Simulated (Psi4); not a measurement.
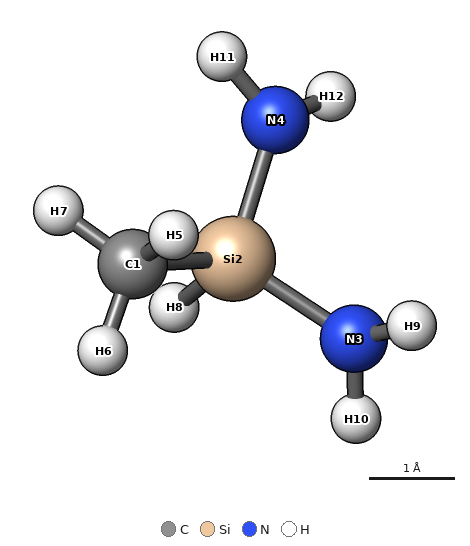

**Figure 1.** The input geometry (ball-and-stick view, seen at a tilt; atoms are numbered from 1 in the order of the input). Bond lengths as drawn: C–H 1.09 Å, C–Si 1.87 Å, H–N 1.01 Å, H–Si 1.50 Å and N–Si 1.71 to 1.72 Å.

**Single-point calculation, with input and output: CH$_{8}$N$_{2}$Si**

The run: single-point calculation of CH$_{8}$N$_{2}$Si. Method and program: HF/cc-pVTZ, RHF (Psi4 1.11).

The geometry comes from this level: PBE0-D4/def2-TZVP.

The input (ch8n2si.py)
```python
import psi4

psi4.set_memory('1600 MB')
psi4.set_num_threads(1)
psi4.core.set_output_file('psi4.out', False)

geom = psi4.geometry("""
C     -0.816400     1.260400    -0.464600
Si    -0.142300    -0.286000     0.337500
N      1.339400    -0.148600     1.187800
N      0.123800    -1.399000    -0.942100
H     -0.114400     1.661900    -1.200200
H     -0.998500     2.031900     0.287800
H     -1.765600     1.064900    -0.972800
H     -1.106700    -0.713400     1.397800
H      2.189600     0.134100     0.728900
H      1.351600     0.061000     2.171200
H     -0.478300    -1.407200    -1.748500
H      0.494800    -2.315000    -0.748900
units angstrom
symmetry c1
""")

psi4.set_options({
    'basis': 'cc-pVTZ',
    'scf_type': 'df',
    'scf_initial_accelerator': 'none',
})

energy_value, wavefunction = psi4.energy("scf", return_wfn=True)
print('E =', round(energy_value, 9))
```

Launched with:
```bash
python ch8n2si.py
```

Log
```
=> Loading Basis Set <=

    Name: CC-PVTZ
    Role: ORBITAL
    Keyword: BASIS

         ---------------------------------------------------------
                                   SCF
                              RHF Reference
                        1 Threads,   1525 MiB Core
         ---------------------------------------------------------

  ==> Geometry <==

    Molecular point group: c1
    Full point group: C1

    Geometry (in Angstrom), charge = 0, multiplicity = 1:

       Center              X                  Y                   Z               Mass
    ------------   -----------------  -----------------  -----------------  -----------------
         C           -0.898988997369     1.444835254511    -0.559571939258    12.000000000000
         SI          -0.224888997369    -0.101564745489     0.242528060742    27.976926534650
         N            1.256811002631     0.035835254511     1.092828060742    14.003074004430
         N            0.041211002631    -1.214564745489    -1.037071939258    14.003074004430
         H           -0.196988997369     1.846335254511    -1.295171939258     1.007825032230
         H           -1.081088997369     2.216335254511     0.192828060742     1.007825032230
         H           -1.848188997369     1.249335254511    -1.067771939258     1.007825032230
         H           -1.189288997369    -0.528964745489     1.302828060742     1.007825032230
         H            2.107011002631     0.318535254511     0.633928060742     1.007825032230
         H            1.269011002631     0.245435254511     2.076228060742     1.007825032230
         H           -0.560888997369    -1.222764745489    -1.843471939258     1.007825032230
         H            0.412211002631    -2.130564745489    -0.843871939258     1.007825032230

  Running in c1 symmetry.

  Rotational constants: A =      0.21378  B =      0.18240  C =      0.11475 [cm^-1]
  Rotational constants: A =   6409.02479  B =   5468.31408  C =   3439.99384 [MHz]
  Nuclear repulsion =  182.049229386994000

  Charge       = 0
  Multiplicity = 1
  Electrons    = 42
  Nalpha       = 21
  Nbeta        = 21

  ==> Algorithm <==

  SCF Algorithm Type is DF.
  DIIS enabled.
  MOM disabled.
  Fractional occupation disabled.
  Guess Type is SAD.
  Energy threshold   = 1.00e-06
  Density threshold  = 1.00e-06
  Integral threshold = 1.00e-12

  ==> Primary Basis <==

  Basis Set: CC-PVTZ
    Blend: CC-PVTZ
    Number of shells: 90
    Number of basis functions: 236
    Number of Cartesian functions: 264
    Spherical Harmonics?: true
    Max angular momentum: 3

   => Loading Basis Set <=

    Name: (CC-PVTZ AUX)
    Role: JKFIT
    Keyword: DF_BASIS_SCF

  ==> Integral Setup <==

  DFHelper Memory: AOs need 0.254 GiB; user supplied 1.118 GiB.
  SCF_SUBTYPE=INCORE selected. In-core MEM_DF algorithm will be used.
  Using in-core AOs.

  ==> MemDFJK: Density-Fitted J/K Matrices <==

    J tasked:                   Yes
    K tasked:                   Yes
    wK tasked:                   No
    Memory [MiB]:              1144
    Algorithm:                 Core
    Schwarz Cutoff:           1E-12
    Mask sparsity (%):       3.3288
    Fitting Condition:        1E-10

   => Auxiliary Basis Set <=

  Basis Set: (CC-PVTZ AUX)
    Blend: CC-PVTZ-JKFIT
    Number of shells: 192
    Number of basis functions: 598
    Number of Cartesian functions: 713
    Spherical Harmonics?: true
    Max angular momentum: 4

  Minimum eigenvalue in the overlap matrix is 1.2203516304E-03.
  Reciprocal condition number of the overlap matrix is 1.7391324489E-04.
    Using symmetric orthogonalization.

  ==> Pre-Iterations <==

  SCF Guess: Superposition of Atomic Densities via on-the-fly atomic UHF (no occupation information).

   -------------------------
    Irrep   Nso     Nmo
   -------------------------
     A        236     236
   -------------------------
    Total     236     236
   -------------------------

  ==> Iterations <==

                           Total Energy        Delta E     RMS |[F,P]|

   @DF-RHF iter SAD:  -439.62818824515051   -4.39628e+02   0.00000e+00
   @DF-RHF iter   1:  -440.27463975339822   -6.46452e-01   2.93746e-03 DIIS
   @DF-RHF iter   2:  -440.45064134718956   -1.76002e-01   1.55334e-03 DIIS
   @DF-RHF iter   3:  -440.50567895933000   -5.50376e-02   1.96889e-04 DIIS
   @DF-RHF iter   4:  -440.50772653153905   -2.04757e-03   6.38021e-05 DIIS
   @DF-RHF iter   5:  -440.50787702160341   -1.50490e-04   1.32020e-05 DIIS
   @DF-RHF iter   6:  -440.50788666705972   -9.64546e-06   2.22367e-06 DIIS
   @DF-RHF iter   7:  -440.50788701677573   -3.49716e-07   5.94884e-07 DIIS
  Energy and wave function converged.

  ==> Post-Iterations <==

    Orbital Energies [Eh]
    ---------------------

    Doubly Occupied:

       1A    -68.766517     2A    -15.518343     3A    -15.517724
       4A    -11.190162     5A     -6.110453     6A     -4.217572
       7A     -4.217376     8A     -4.217039     9A     -1.135392
      10A     -1.107678    11A     -0.931896    12A     -0.692639
      13A     -0.650074    14A     -0.644404    15A     -0.565094
      16A     -0.553038    17A     -0.532748    18A     -0.500022
      19A     -0.458064    20A     -0.398691    21A     -0.382679

    Virtual:

      22A      0.135435    23A      0.159956    24A      0.170253
      25A      0.196286    26A      0.207069    27A      0.226372
      28A      0.232633    29A      0.240977    30A      0.248305
      31A      0.260812    32A      0.306684    33A      0.362634
      34A      0.376556    35A      0.394489    36A      0.403464
      37A      0.426258    38A      0.447667    39A      0.460885
      40A      0.489119    41A      0.500200    42A      0.526922
      43A      0.554571    44A      0.598385    45A      0.608893
      46A      0.648952    47A      0.660682    48A      0.671306
      49A      0.677701    50A      0.688522    51A      0.706321
      52A      0.728627    53A      0.743195    54A      0.748618
      55A      0.772925    56A      0.830135    57A      0.851578
      58A      0.865747    59A      0.869311    60A      0.885308
      61A      0.913605    62A      0.947774    63A      0.953697
      64A      0.990567    65A      1.040492    66A      1.071946
      67A      1.091035    68A      1.110569    69A      1.144858
      70A      1.159076    71A      1.163991    72A      1.170314
      73A      1.201251    74A      1.209292    75A      1.243504
      76A      1.249861    77A      1.288201    78A      1.313328
      79A      1.334734    80A      1.358090    81A      1.384097
      82A      1.399142    83A      1.444010    84A      1.465406
      85A      1.491497    86A      1.505033    87A      1.507271
      88A      1.521188    89A      1.544067    90A      1.560077
      91A      1.564747    92A      1.608831    93A      1.622376
      94A      1.643717    95A      1.680581    96A      1.703993
      97A      1.729985    98A      1.767283    99A      1.774123
     100A      1.778409   101A      1.844336   102A      1.862900
     103A      1.889774   104A      1.948658   105A      1.976423
     106A      2.000551   107A      2.029913   108A      2.064390
     109A      2.094916   110A      2.129974   111A      2.161459
     112A      2.170614   113A      2.606540   114A      2.633700
     115A      2.639758   116A      2.709433   117A      2.782910
     118A      2.827173   119A      2.863287   120A      3.014151
     121A      3.049129   122A      3.090063   123A      3.104158
     124A      3.135436   125A      3.139913   126A      3.195768
     127A      3.243297   128A      3.293311   129A      3.318708
     130A      3.333147   131A      3.370602   132A      3.409142
     133A      3.432615   134A      3.446583   135A      3.493943
     136A      3.509324   137A      3.530541   138A      3.544364
     139A      3.557656   140A      3.563449   141A      3.588798
     142A      3.598001   143A      3.607395   144A      3.637781
     145A      3.651591   146A      3.667692   147A      3.700852
     148A      3.731497   149A      3.758229   150A      3.771248
     151A      3.817856   152A      3.843606   153A      3.867802
     154A      3.871969   155A      3.886524   156A      3.900147
     157A      3.936521   158A      3.942268   159A      3.973952
     160A      3.980215   161A      3.998850   162A      4.039078
     163A      4.074208   164A      4.090163   165A      4.114194
     166A      4.126674   167A      4.164948   168A      4.201914
     169A      4.211913   170A      4.236858   171A      4.251131
     172A      4.293320   173A      4.317826   174A      4.333950
     175A      4.339914   176A      4.369842   177A      4.382403
     178A      4.396703   179A      4.411860   180A      4.418488
     181A      4.449282   182A      4.461561   183A      4.480247
     184A      4.491131   185A      4.527581   186A      4.542172
     187A      4.548273   188A      4.583156   189A      4.601329
     190A      4.627471   191A      4.679291   192A      4.749737
     193A      4.772426   194A      4.791227   195A      4.829362
     196A      4.866741   197A      4.919175   198A      5.012437
     199A      5.048547   200A      5.089461   201A      5.108535
     202A      5.181338   203A      5.202070   204A      5.213476
     205A      5.279727   206A      5.293912   207A      5.427046
     208A      5.445407   209A      5.462962   210A      5.475072
     211A      5.538747   212A      5.570212   213A      5.633408
     214A      5.662481   215A      5.669595   216A      5.834619
     217A      5.978982   218A      6.003135   219A      6.074969
     220A      6.078838   221A      6.130443   222A      6.147469
     223A      6.157804   224A      6.177072   225A      6.208677
     226A      6.254667   227A      6.277330   228A      6.338347
     229A      6.455289   230A      6.472654   231A      6.522615
     232A      7.285636   233A      7.347061   234A     12.724821
     235A     12.816840   236A     13.310204

    Final Occupation by Irrep:
              A
    DOCC [    21 ]
    NA   [    21 ]
    NB   [    21 ]

  @DF-RHF Final Energy:  -440.50788701677573

   => Energetics <=

    Nuclear Repulsion Energy =            182.0492293869939999
    One-Electron Energy =                -968.4991335022122030
    Two-Electron Energy =                 345.9420170984425340
    Total Energy =                       -440.5078870167757259

Computation Completed

Properties will be evaluated at   0.000000,   0.000000,   0.000000 [a0]

Properties computed using the SCF density matrix

 Multipole Moments:

 ------------------------------------------------------------------------------------
     Multipole            Electronic (a.u.)      Nuclear  (a.u.)        Total (a.u.)
 ------------------------------------------------------------------------------------

 L = 1.  Multiply by 2.5417464519 to convert [e a0] to [Debye]
 Dipole X            :          1.1605693           -1.0288385            0.1317308
 Dipole Y            :         -1.8372166            1.8702255            0.0330089
 Dipole Z            :          0.6710552           -0.7865445           -0.1154894
 Magnitude           :                                                    0.1782705

 ------------------------------------------------------------------------------------

	total time  =          3 seconds =       0.05 minutes
```

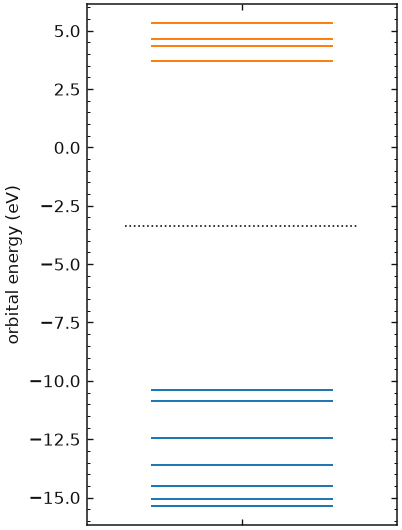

**Figure 2.** Orbital energies near the frontier; the dotted line parts filled from empty levels, and levels within 0.02 eV of each other stand side by side. Highest filled −10.41 eV, lowest empty 3.69 eV, 14.10 eV apart.

Key numbers

```csv
quantity,value
outcome,converged
total energy,−440.507887 hartree
basis functions,236
HOMO,−10.41 eV
LUMO,3.69 eV
dipole moment,0.45 D
hardware,"1 thread of Intel Xeon (Granite Rapids), 64 GiB of memory available, shared host"
wall time,3.6 s
peak memory,0.59 GiB
```
